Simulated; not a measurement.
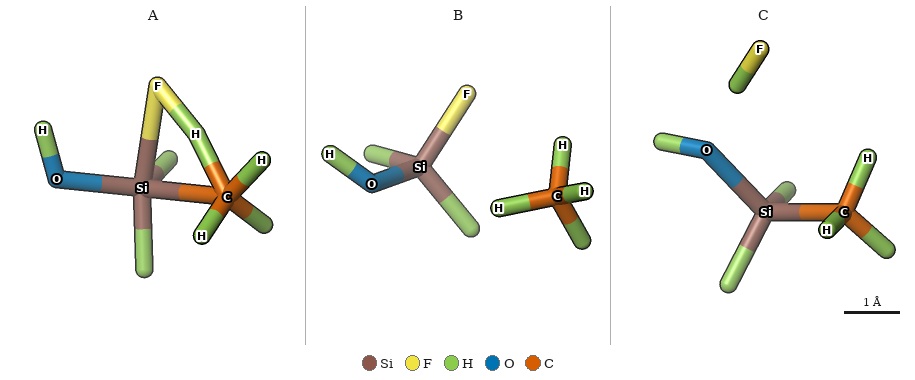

Three geometries of CH$_{7}$FOSi: a saddle point and the two minima that it joins, in shuffled order. The picture is a stick view, seen at a tilt. Sticks join atoms that are closer than about 1.2 times the sum of their covalent radii (a little more with hydrogen).

Stationary points at PBE0-D4/def2-TZVP, single-point energies with CCSD(T)/CBS, r2SCAN0-D4, RPA@PBE, B3LYP-D4, CCSD(T), SPW92 (LDA) (def2-TZVPP where no basis is named). The energies are electronic, without zero-point or thermal terms, and both ends are the minima reached downhill from the saddle, with any fragments still in contact. CCSD(T)/CBS stands for a frozen-core estimate: MP2 correlation extrapolated from def2-TZVPP and def2-QZVPP, CCSD(T) minus MP2 from the smaller set.

Question: Which frame is the transition state, what reaction does it lead through, and what barrier is to be expected?

Answer: Frame A is the saddle point. Counted by bonded pieces, B holds CH₄ + SiH₃OF and C holds CH₆OSi + HF. From B over the saddle to C, bonds form: C–Si (3.81 → 2.10 → 1.85 Å), F–H (2.88 → 1.22 → 0.94 Å). Bonds break: F–Si (1.60 → 2.01 → 3.67 Å), C–H (1.09 → 1.31 → 3.08 Å). The saddle has one imaginary mode, 923i cm⁻¹. With CCSD(T)/CBS the barrier is 71.1 kcal/mol from B and 42.0 kcal/mol from C, and C lies 29.1 kcal/mol above B.

```csv
level,barrier from B (kcal/mol),barrier from C (kcal/mol),C less B (kcal/mol)
CCSD(T)/CBS,71.1,42.0,29.1
r2SCAN0-D4,67.9,39.0,29.0
RPA@PBE,71.3,41.3,30.0
B3LYP-D4,70.2,40.8,29.4
CCSD(T),71.4,42.1,29.3
SPW92 (LDA),49.8,27.5,22.3
```

Against CCSD(T)/CBS, RPA@PBE comes closest on the barrier from B (+0.2 kcal/mol) and SPW92 (LDA) misses most (−21.3 kcal/mol).

Limits of the set-up: the start holds two separate molecules, 2.9 Å apart at their closest, whose relative position is a soft coordinate.

Time and hardware: 18 of the runs behind this (inputs of 11 atoms) took 1.8 s to 3.2 min of wall time each (median 6.3 s), on 4 threads of AMD EPYC. Of these: B3LYP-D4/def2-TZVPP (3 runs), 3.5 to 3.7 s each; r2SCAN0-D4/def2-TZVPP (3 runs), 5.5 to 6 s each; CCSD(T)/def2-TZVPP (3 runs), 2.4 to 2.5 min each; PBE0-D4/def2-TZVP vibrational analysis (3 runs), 2.6 to 3.2 min each. Launch command: `dft run in.yaml --threads 4 --pin off --events-out ev --progress --plain --max-ram 9574MiB`. This isn't a like-for-like benchmark. The hosts were shared with other jobs. The program was a development build.
